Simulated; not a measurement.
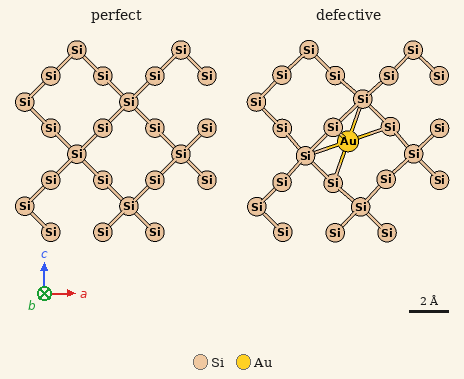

Left: perfect Si. Right: the same region with one point defect, after relaxing the atoms in a supercell of 64 sites. Style: ball-and-stick. Shown: the atoms within 6.0 Å of one point, in a slice 3.4 Å thick across the line of sight, along the b axis.

All numbers below come from DFT, PBEsol, PAW, plane waves. (plane-wave cutoff 420 eV; k-point mesh 1 × 1 × 1; mesh shifted by (0.25, 0.25, 0.25); no spin polarisation) Fermi-Dirac smearing of 0.01 eV. A uniform background neutralises the charged cell. The axes drawn are those of the host's conventional cell.

Q: Which defect is it?

A: An extra gold atom is put between the host's atoms (an interstitial).

The charge state of the cell is +1.

Q: How does the lattice respond?

A: The Au atom starts with 10 Si at 2.35 to 2.72 Å around its place and ends with 6 Si at 2.44 to 2.46 Å. Of the host's atoms, a silicon atom moves furthest from its site, by 0.21 Å. The Au atom itself moves 1.15 Å from where it was put.

Limits of the set-up: the cell is charged, on a uniform background, and energies carry no finite-size correction.

The PBEsol relaxation behind this (65 atoms in its input) took 15 s of wall time on one NVIDIA H100 GPU, with 2 threads of AMD EPYC 7R13. The command was `dft run in.yaml --threads 2 --pin off --max-ram 19000MiB --runs-dir r --events-out ev --progress --plain --backend cuda --devices 0, --max-vram 18GiB`. The machine was shared, so the time is rough. The program was a development build.
